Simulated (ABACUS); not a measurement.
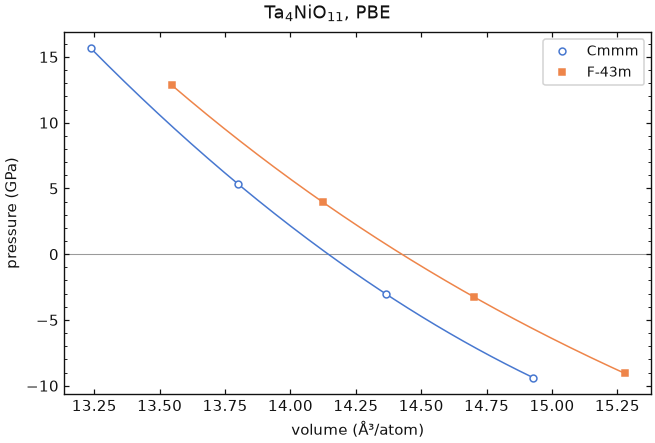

The plot gives the computed pressure against volume, with one curve for each structure, for Ta₄NiO₁₁.

Method: DFT in plane waves or numerical atomic orbitals with pseudopotentials, collinear spins; energies at scaled volumes of the given cell, shape and fractions fixed, counted from the fit's minimum, third-order Birch-Murnaghan fit (ABACUS 3.10.1). Level: PBE, collinear spin.

```json
{"setting": "occupations", "value": "Fermi–Dirac"}
{"setting": "smearing width", "value": "0.05 eV"}
{"setting": "wave cutoff", "value": "1361 eV"}
{"setting": "density cutoff", "value": "5442 eV"}
```

Settings that differ: Cmmm: k mesh 5×5×5, potentials PseudoDojo-NC-SR-0.5-PBE-standard; F-43m: k mesh 4×4×4, potentials PseudoDojo-NC-SR-0.4.1-PBE-standard.

Order the curves by fitted equilibrium volume, smallest first.

Cmmm 14.147, F-43m 14.425 Å³/atom.

Order the curves by fitted bulk modulus, smallest first.

F-43m 178.6, Cmmm 193.0 GPa.

For Cmmm: what does the pressure do across the range?

It falls from 15.64 GPa at volume 13.24 Å³/atom to −9.38 GPa at 14.93 Å³/atom, and changes sign near 14.16 Å³/atom.

For F-43m: what does the pressure do across the range?

It falls from 12.83 GPa at volume 13.55 Å³/atom to −9.05 GPa at 15.28 Å³/atom, and changes sign near 14.44 Å³/atom.

Caveats: home made orbitals; shape and atomic fractions are frozen while scaling, which makes layered, chain and framework solids too stiff.

Time and hardware: 9 of the runs behind this (PBE equation of state; inputs of 16 atoms) needed 94 s to 7.7 min of wall time each (median 2.1 min), on 8 MPI ranks of Intel Xeon 6975P-C (Granite Rapids). Launch command of the longest: `OMP_NUM_THREADS=1 mpirun -np 8 abacus > log`. The hosts were shared with other jobs.
